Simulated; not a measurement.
# Density of states of glassy 63SiO₂-37Na₂O (mol %)

Glassy 63SiO₂-37Na₂O (mol %). The cell has 114 atoms. It was melted and quenched with a classical force field, then relaxed with the functional used here. Computed with r²SCAN (a plane-wave cutoff of 500 eV and the Γ point alone). The curves show what each element contributes.

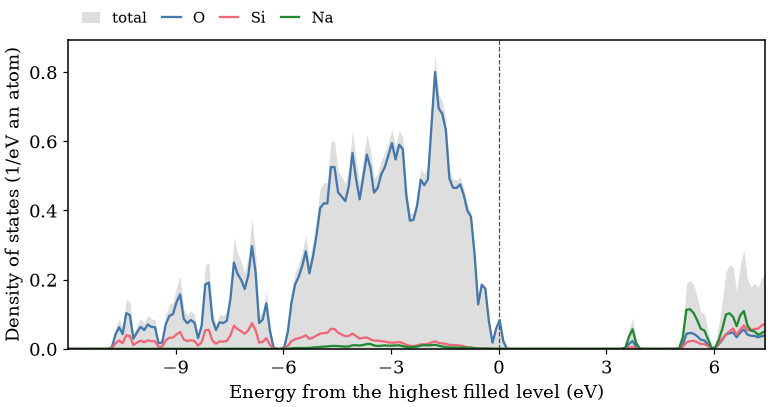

The gap between the highest filled and the lowest empty level is 3.7 eV. Only the Γ point was run; other k-points may narrow this a little. The uppermost 1.5 eV of filled states are almost all O p. Above the gap the curves fall short of the total, since atomic orbitals describe the empty states only in part. The lone peak at 3.7 eV is a single level: the Γ point catches only the bottom of that band, and more k-points would fill the empty stretch above it. r²SCAN as a rule gives too small a gap. This cell is one sample of the disorder; single levels at the edges of the gap, and with them its width, differ from sample to sample.

The run (SCF and DOS, r2SCAN, Na14Si12O31, 114 atoms, k-mesh 1×1×1, cutoff 500 eV) took 56 s on 4 threads of Intel Xeon Platinum 8488C (Sapphire Rapids), shared host.
